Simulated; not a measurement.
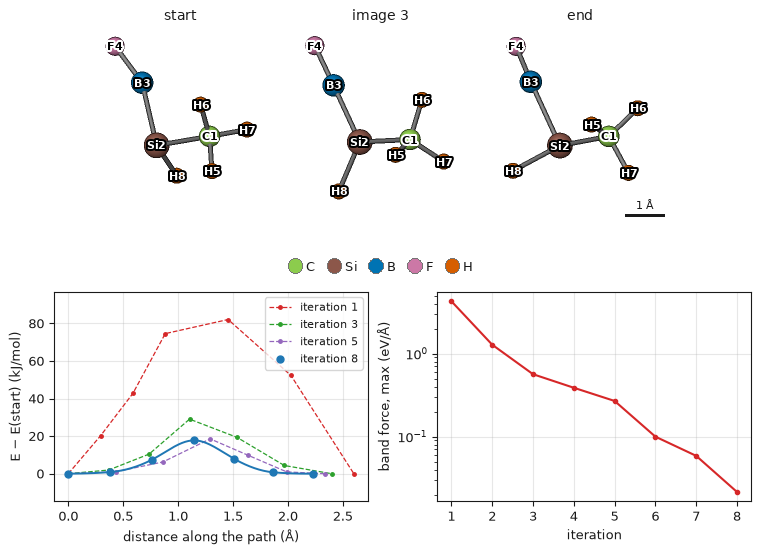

NEB run on CH4BFSi. Images are numbered from 0 (start) to 6 (end). The plot follows the band through its iterations. A ball-and-stick model, seen from a free direction.

These are results of RKS PBE0/def2-SVP, not measurements. Run with 5 movable images; climbing image; force threshold 0.03 eV/Å; iteration limit 60; starting path through a guess of the saddle point.

Did the band converge, and can the barrier be trusted?

The result is final at these settings. The band converged in 8 iterations. The largest component of the band force went from 4.3 to 0.022 eV/Å. The climbing image converged on the top of the path. Its vibrational analysis gives one imaginary mode (267i cm⁻¹), as a transition state must have. The first iteration put the highest image at 82.1 kJ/mol. The two ends have the same energy, and the highest point, image 3, lies 17.7 kJ/mol above the start.

Cost: 96 s on 1 thread of Arm Neoverse V2 (shared host), peak memory 0.14 GiB.
